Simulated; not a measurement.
# Layer-resolved density of states of 1T-TiS₂ monolayer

The density of states of 1T-TiS₂ monolayer, projected onto the atoms of each layer (PBE-D3(BJ), 18 × 18 k-points in the plane). Symbols along the top name the layers, the dashed line is the Fermi level. The brightest or darkest 1 % of values share one colour.

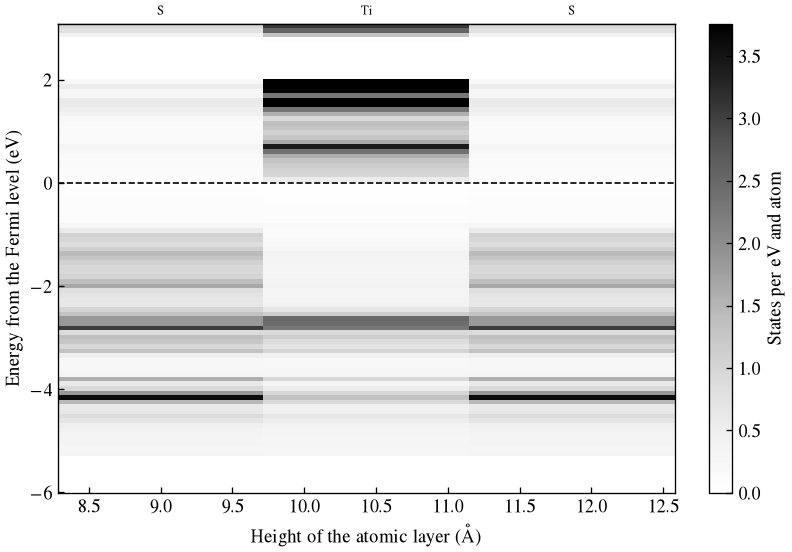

Within 1 eV of the Fermi level the Ti layer at 10.4 Å has the most states, 0.80 per eV and atom, and the S layers at 9.0 and 11.9 Å the fewest, 0.17. Only some of the empty bands were computed, so the map stops below the last of them and may lack states near its top.

The run (SCF, bands and DOS, PBE-D3(BJ), TiS2, 3 atoms, k-mesh 18×18×1, cutoff 420 eV) took 11 s on 2 threads of Arm Neoverse V2, shared host.
